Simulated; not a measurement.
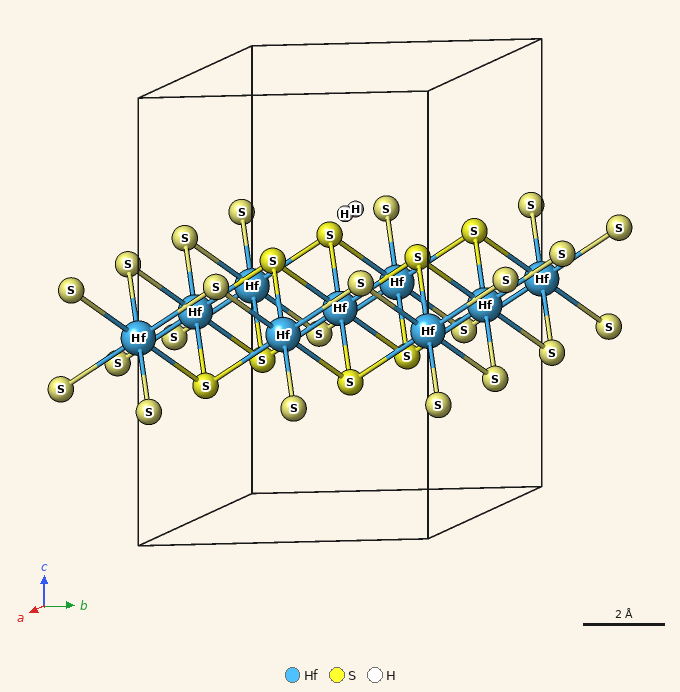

*The input geometry (ball-and-stick view of the cell of the calculation, with the vacuum cut short, seen slightly off an axis; neighbours outside the cell are drawn fainter). An atom can appear more than once, as a periodic image.*

## Hf2HS4: single-point calculation (part 1 of 2)

The run: single-point calculation of Hf2HS4 (slab, 14 atoms in the cell). Method and program: DFT PBE+D3(BJ), scalar-relativistic, plane waves, PAW, PAW set soft_1, no spin polarisation.

Figures and captions count atoms from 1; the log counts them from 0 in places.

Input:
```yaml
crystal:
  lattice:
    - [7.2368797688, 1.0e-10, 0.0]
    - [-3.6184398845, 6.2673217239, 0.0]
    - [0.0, 0.0, 20.9110914861]
  atoms:
    - { symbol: Hf, position: [0.0, 0.0, 0.260892443] }
    - { symbol: Hf, position: [0.0, 0.5, 0.260892443] }
    - { symbol: Hf, position: [0.5, 0.0, 0.260892443] }
    - { symbol: Hf, position: [0.5, 0.5, 0.260892443] }
    - { symbol: S, position: [0.1666666667, 0.3333333333, 0.3304988403] }
    - { symbol: S, position: [0.1666666667, 0.8333333333, 0.3304988403] }
    - { symbol: S, position: [0.6666666667, 0.3333333333, 0.3304988403] }
    - { symbol: S, position: [0.6666666667, 0.8333333333, 0.3304988403] }
    - { symbol: S, position: [0.3333333333, 0.1666666667, 0.1912860456] }
    - { symbol: S, position: [0.3333333333, 0.6666666667, 0.1912860456] }
    - { symbol: S, position: [0.8333333333, 0.1666666667, 0.1912860456] }
    - { symbol: S, position: [0.8333333333, 0.6666666667, 0.1912860456] }
    - { symbol: H, position: [0.7884244761, 0.6666666667, 0.3979271714] }
    - { symbol: H, position: [0.8782421905, 0.6666666667, 0.3979271714] }
basis:
  ecutwfc: 420
kpoints:
  mp_grid: { grid: [6, 6, 1] }
hamiltonian:
  xc: pbe
  pseudopotentials: { kind: paw, paw: { folder: soft_1 } }
  dispersion: d3bj
scf:
  occupations: { method: gaussian, width: 0.05 }
output:
  forces: true
  eigenvalues: true
  write_density: true
  write_potential: true
  elf: true
  volumetric_format: npy
efield:
  axis: 3
  dipole_correction: true
  ramp_width: 0.04
```

Machine: 2 threads of Intel Xeon @ 2.50GHz (Skylake/Cascade Lake), 32 GiB of memory available, shared host.

Launch command:
```bash
dft run input.yaml --threads 2 --pin off --max-ram 6144MiB --backend cpu --events-out ev --progress --plain --runs-dir out
```

What the program printed:
```
Engine: dft, x86_64-unknown-linux-gnu
Pseudopotentials: kind: paw
Pseudopotential: Hf, paw, valence charge 26, recommended cutoff 420 eV (normal), [file]
Pseudopotential: S, paw, valence charge 6, recommended cutoff 420 eV (normal), [file]
Pseudopotential: H, paw, valence charge 1, recommended cutoff 420 eV (normal), [file]
Functional definition: PBE
  parameter kappa = 0.804
  parameter beta = 0.06672455060314922
  exchange = pbe_x(kappa = kappa, mu = beta*pi^2/3)
  correlation = pbe_c(beta = beta)
Crystal: 14 atoms, lattice volume = 948.440 Å³
Basis set: ecut = 420 eV, 18441 PW (Γ), exchange–correlation on 100×100×288 points (8 copies of the dense FFT grid, shifted against one another)
Bands: 93, of which v1, the nominal top of the filled ones, is band 77 counted from 1 (76 counted from 0)
Symmetry: 2 space group operations
Space group: Cm (ITA 8), of the structure as read, at distance tolerance 9.8e-5 Å
k-points: 13 of 36 (time reversal used)
Non-local potential: Hf, projectors of the file, l = 0: 3, l = 1: 2, l = 2: 2, l = 3: 3
Non-local potential: S, projectors of the file, l = 0: 2, l = 1: 2, l = 2: 1
Non-local potential: H, projectors of the file, l = 0: 2, l = 1: 1
PAW form: soft (Blöchl's): semilocal exchange-correlation on the pseudo side does not see the compensation charge
PAW one-centre angular grid: Hf, 590 points (default); XC on 64 Gauss nodes
PAW one-centre angular grid: S, 110 points (default); XC on 64 Gauss nodes
PAW one-centre angular grid: H, 110 points (default); XC on 64 Gauss nodes
Initial wavefunctions: pseudopotential atomic-orbital guess
Functional: x = pbe(κ = 0.804, μ = 0.2195149727645171), c = pbe(β = 0.06672455060314922)
SCF iter   1: F=—  HF=-70162.484644 eV  |F-HF|=—  |Δ(HF+E_count)|=         —  Δρ=3.34e-2  dr2=1.44e1  ethr=3.10e-3  p=0.000 e·Å  D=1.23e-6 V/Å  ΔV_dip=-0.00 eV  dr2_dipole=2.20e-3  V_vac-E_F(+/−)=6.77/6.77 eV  ⟨swp⟩=8.2  Hψ=5592  notcnv=0  defer=11
efield: sawtooth ramp at fractional position 0.7746 (placed from the atoms, in the widest stretch of the axis that holds none; the zero of the levels goes with the place), width 0.0400; the density the first Hamiltonian is built on has a dipole p = 0.000 e·Å; the dipole correction subtracts the counter field D = 1.23e-6 V/Å, which shifts the + side's vacuum level by -0.00 eV against the − side's; the planar-averaged density in the ramp window peaks in size at 2.9e-6 e/Å³
preconditioner: auto → Resta (q_TF=auto, 2.015 Å⁻¹)  ε∞=2.3  [insulator: Δε(μ)=2.164 eV  Ē_g=11.524 eV  σ=0.050 eV  W_gap=1.00  n_scr=126 (ndim 8)  ℏωp=13.3 eV  f_vac=0.681  D(μ)=0.00/eV (n_scr^D=0)  ε∞_Penn≈2.3  vacuum switching on, ρ_ref=9.6e-3 e/Å³]
SCF iter   2: F=—  HF=-70158.491114 eV  |F-HF|=—  |Δ(HF+E_count)|=    3.99e0  Δρ=1.35e-2  dr2=1.85e0  ethr=3.10e-3  p=-0.029 e·Å  D=-5.50e-3 V/Å  ΔV_dip=0.12 eV  dr2_dipole=1.56e-3  V_vac-E_F(+/−)=6.49/6.37 eV  ⟨swp⟩=3.2  Hψ=2436  notcnv=0  defer=142
SCF iter   3: F=—  HF=-70158.112096 eV  |F-HF|=—  |Δ(HF+E_count)|=   3.79e-1  Δρ=6.29e-3  dr2=3.66e-1  ethr=1.20e-3  p=0.006 e·Å  D=1.06e-3 V/Å  ΔV_dip=-0.02 eV  dr2_dipole=1.09e-3  V_vac-E_F(+/−)=5.92/5.95 eV  ⟨swp⟩=3.0  Hψ=2206  notcnv=0  defer=142
SCF iter   4: F=—  HF=-70158.062518 eV  |F-HF|=—  |Δ(HF+E_count)|=   4.96e-2  Δρ=2.22e-3  dr2=4.34e-2  ethr=2.37e-4  p=-0.015 e·Å  D=-2.83e-3 V/Å  ΔV_dip=0.06 eV  dr2_dipole=3.65e-3  V_vac-E_F(+/−)=5.87/5.81 eV  ⟨swp⟩=3.0  Hψ=2040  notcnv=0  defer=142
SCF iter   5: F=—  HF=-70158.071872 eV  |F-HF|=—  |Δ(HF+E_count)|=   9.35e-3  Δρ=1.00e-3  dr2=5.43e-2  ethr=2.82e-5  p=0.052 e·Å  D=9.96e-3 V/Å  ΔV_dip=-0.21 eV  dr2_dipole=1.19e-2  V_vac-E_F(+/−)=5.66/5.87 eV  ⟨swp⟩=3.0  Hψ=2288  notcnv=0  defer=142
SCF iter   6: F=—  HF=-70158.064744 eV  |F-HF|=—  |Δ(HF+E_count)|=   7.13e-3  Δρ=3.39e-4  dr2=1.52e-3  ethr=2.82e-5  p=0.010 e·Å  D=1.92e-3 V/Å  ΔV_dip=-0.04 eV  dr2_dipole=2.12e-4  V_vac-E_F(+/−)=5.73/5.77 eV  ⟨swp⟩=2.1  Hψ=1405  notcnv=0  defer=142
SCF iter   7: F=—  HF=-70158.064773 eV  |F-HF|=—  |Δ(HF+E_count)|=   2.92e-5  Δρ=1.30e-4  dr2=1.13e-4  ethr=9.87e-7  p=0.017 e·Å  D=3.21e-3 V/Å  ΔV_dip=-0.07 eV  dr2_dipole=3.80e-8  V_vac-E_F(+/−)=5.70/5.77 eV  ⟨swp⟩=2.0  Hψ=1853  notcnv=0  defer=142
SCF iter   8: F=—  HF=-70158.064813 eV  |F-HF|=—  |Δ(HF+E_count)|=   3.99e-5  Δρ=3.83e-5  dr2=9.93e-6  ethr=7.31e-8  p=0.017 e·Å  D=3.25e-3 V/Å  ΔV_dip=-0.07 eV  dr2_dipole=2.43e-7  V_vac-E_F(+/−)=5.70/5.76 eV  ⟨swp⟩=2.0  Hψ=2056  notcnv=0  defer=142
SCF iter   9: F=—  HF=-70158.064648 eV  |F-HF|=—  |Δ(HF+E_count)|=   1.65e-4  Δρ=1.02e-5  dr2=2.21e-6  ethr=6.45e-9  p=0.017 e·Å  D=3.33e-3 V/Å  ΔV_dip=-0.07 eV  dr2_dipole=8.91e-8  V_vac-E_F(+/−)=5.69/5.76 eV  ⟨swp⟩=2.0  Hψ=2067  notcnv=0  defer=142
SCF iter  10: F=—  HF=-70158.064647 eV  |F-HF|=—  |Δ(HF+E_count)|=   8.97e-8  Δρ=5.94e-6  dr2=9.75e-7  ethr=1.44e-9  p=0.017 e·Å  D=3.32e-3 V/Å  ΔV_dip=-0.07 eV  dr2_dipole=1.76e-10  V_vac-E_F(+/−)=5.69/5.76 eV  ⟨swp⟩=2.0  Hψ=2029  notcnv=0  defer=142
SCF iter  11: F=-70158.064647 eV  HF=-70158.064647 eV  |F-HF|=5.86e-9  |Δ(HF+E_count)|=   3.38e-7  Δρ=1.06e-6  dr2=1.02e-8  ethr=6.49e-11  p=0.017 e·Å  D=3.32e-3 V/Å  ΔV_dip=-0.07 eV  dr2_dipole=4.24e-12  V_vac-E_F(+/−)=5.69/5.76 eV  ⟨swp⟩=22.0  Hψ=13024  notcnv=0
SCF 1 converged in 11 iterations: F = -70158.064647 eV  dr2 = 1.02e-8
  greatest PAW one-centre occupation: 0.999 electrons in one spin orbital (limit 2), on the Hf atom at site 3 (counted from 0), in its partial waves of l = 0
```

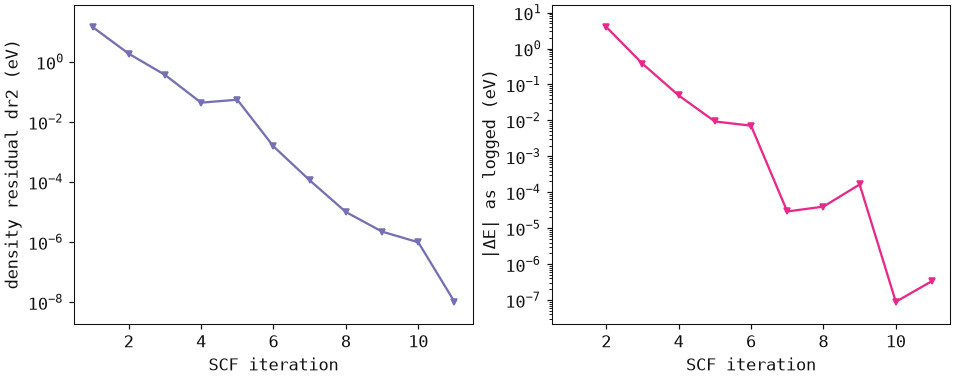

*Convergence of the self-consistent field: density residual dr2 and size of the energy change against the SCF iteration.*

The residual falls almost steadily, with no more than small rises.

```
WARN: The output density's exchange-correlation potential varies sharply where the density is thin. Do not read a vacuum level from v_tot or v_xc, or from such a field of the output density. On a cell that repeats whose density bears no net charge and no dipole along the vacuum's axis use v_es (v_loc + v_h of the components); under efield.dipole_correction with no amplitude use v_es + v_field, which holds any external_charges[].barrier, or the levels of the report's work_function block, which leave it out; under a non-zero efield.amplitude the vacuum is tilted and has no level; on a cell that repeats and bears such a dipole with no correction it is tilted too, and efield.dipole_correction with no amplitude gives each side of its ramp a level where efield: is served; in a cell that repeats whose density bears a net charge (total_charge, or a fill off its count) it is curved and has none; of a slab under crystal.periodic whose density bears no net charge use v_es, which has a level on each side, short of where the two are joined; of another it falls or rises all the way out and has none; of a slab beside external_charges read slab_vacuum_level instead, which it has where they leave it neutral. The grid or the basis barely resolves most such structure, and the values can differ between equally converged runs; as a rule a tighter scf.convergence.dr2_threshold does not remove it. Where the density itself ripples (under the LDA too) a higher basis.ecutwfc lessens it. The files hold the spikes' plane waves up to the density's cutoff. Files: v_tot_of_output_density and the like, and their columns of v_z.tsv (output.write_potential); v_xc_of_output_density and the like, and their columns of v_comp_z.tsv (output.write_potential_components). Measured: with its Gaussian average of σ = 0.25 Å subtracted twice, the exchange-correlation potential is over 0.1 eV at 94 of the grid points where the equally averaged density (valence and model cores) is under 1e-3 e/Å³, and 0.239 eV at the most among them, at an averaged density of 1.3e-7 e/Å³. See output.write_potential in the manual, Limitations
SCF converged after 11 iterations
Free energy (F): -70158.064647 eV
Harris-Foulkes:  -70158.064647 eV  (|F-HF|=5.86e-9)
Internal energy: -70158.064647 eV  (E = F + TS)
E sigma→0 (E₀):  -70158.064647 eV
Fermi energy:    -1.538517 eV
Dipole field:    D = 0.003320 V/Å  (p = 0.017399 e·Å, saw-weighted, corrected)
Work function:   Φ+ = 5.6933 eV   Φ− = 5.7627 eV
Levels:          The Fermi level and band energies are counted from a zero that moves with the ramp; work functions are not
--- Per-component energies (eV) ---
  E_band       = -2532.360769
  E_kinetic    = 2495.264480
  E_local      = -145468.878311  (includes V_loc(G=0)·N_el)
  E_nonlocal   = 521.928101
  E_hartree    = 70969.309074
  E_xc         = -1794.284513
  E_vxc        = -1702.241854  (∫ρ·V_xc dr)
  E_paw        = -35660.854205  (= ΣΔE_a)
  E_vpaw       = -317.400871  (= ΣTr[D̂ρ^β])
  E_aug_tail   = -0.002292  (compensation charges beyond the density's cutoff)
  E_efield     = 0.000029  (sawtooth field / dipole correction)
  E_vefield    = 0.341441  (∫n·V_field dr)
  E_ewald      = 38782.332654
  E_disp       = -2.879665  (pairwise vdW)
  E_smearing   = -0.000000  (= −TS)
  E_closure    = -0.000000  (closes the sum)
  Σ components = -70158.064647   (vs F -70158.064647, Δ=0.00e0)
--- Forces (eV/Å), atoms counted from 1 ---
  atom   1  Hf    -0.00000000     0.00689091    -0.06391234
  atom   2  Hf    -0.00662847    -0.02776163    -0.07183115
  atom   3  Hf    -0.00000000     0.02985913    -0.06886816
  atom   4  Hf     0.00662847    -0.02776163    -0.07183115
  atom   5  S     -0.00000000     0.00057126     0.02806041
  atom   6  S      0.23003377     0.14830067    -0.25510922
  atom   7  S      0.00000000    -0.27472212    -0.27184772
  atom   8  S     -0.23003377     0.14830067    -0.25510922
  atom   9  S     -0.00517608    -0.00172214    -0.00833876
  atom  10  S      0.00000000    -0.00706620    -0.01075619
  atom  11  S      0.00517608    -0.00172214    -0.00833876
  atom  12  S     -0.00000000     0.00491480     0.02671345
  atom  13  H     -4.74471800     0.00096032     0.51561246
  atom  14  H      4.74471800     0.00096032     0.51561246
  max |Σ_I F_I| component: 5.61e-5 eV/Å
--- Band table (eV; the first three rows and the last of 13) ---
```

Run time: the PBE+D3(BJ) single point behind this (14 atoms in its input) needed 1.8 min on 2 threads of Intel Xeon Platinum 8175M (Skylake/Cascade Lake). The machine was shared, and the program was a development build.
